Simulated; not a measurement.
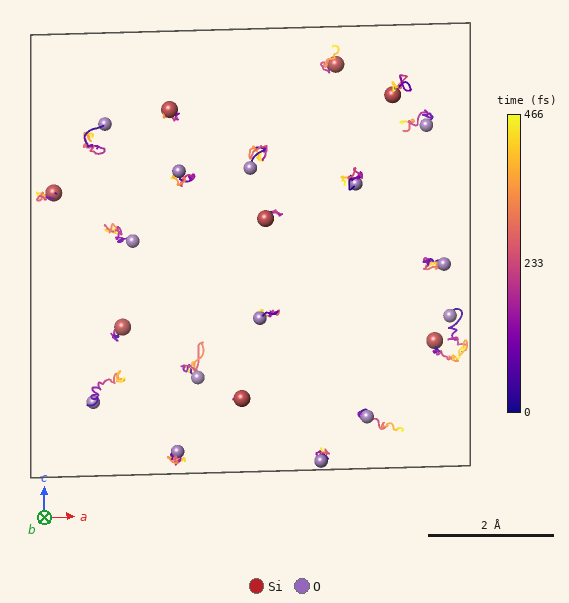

Molecular dynamics of an amorphous cell of composition Si$_{4}$O$_{7}$ (22 atoms in the cell), 466 fs long. It starts from the last geometry of an earlier run, with fresh velocities. Lines trace each atom's path, coloured by time; spheres stand at the starting positions. Seen along the b axis in the simulation cell.

The calculation used an electronic-structure code, DFT PBE, scalar-relativistic, plane waves, PAW. Run with plane-wave cutoff 420 eV; k-point mesh 1 × 1 × 1; Fermi-Dirac smearing 0.05 eV; volume 1.05 times that of the reference cell; set temperature 300 K; time step 2 fs.

What do the traces tell about the motion?

In the second half of the run the atoms are, in the root-mean-square, this far from where they began (common drift taken out): O 0.42 Å, Si 0.28 Å. Against the typical shortest distance between atoms in the first frame, about 1.6 Å these are wide excursions, but the first-neighbour bonds of the start all hold: the network flexes, or its layers or units shift against each other, without breaking. The mean temperature in the second half is 284 K (standard deviation 49 K). The potential energy still changes at the end, so equilibrium isn't shown. The potential energy in the second half lies on average 143 meV per atom below the first frame. The first frame is far from relaxed (forces up to 9.5 eV/Å), so much of the motion is the structure settling. The mean pressure there is −0.5 GPa.

Limits of the set-up: the periodic images lie only 7.0 Å apart, so the values are limited by the cell's size.

Cost: 4.4 min on 2 threads of Arm Neoverse V2, on a shared host, peak memory 0.44 GiB.
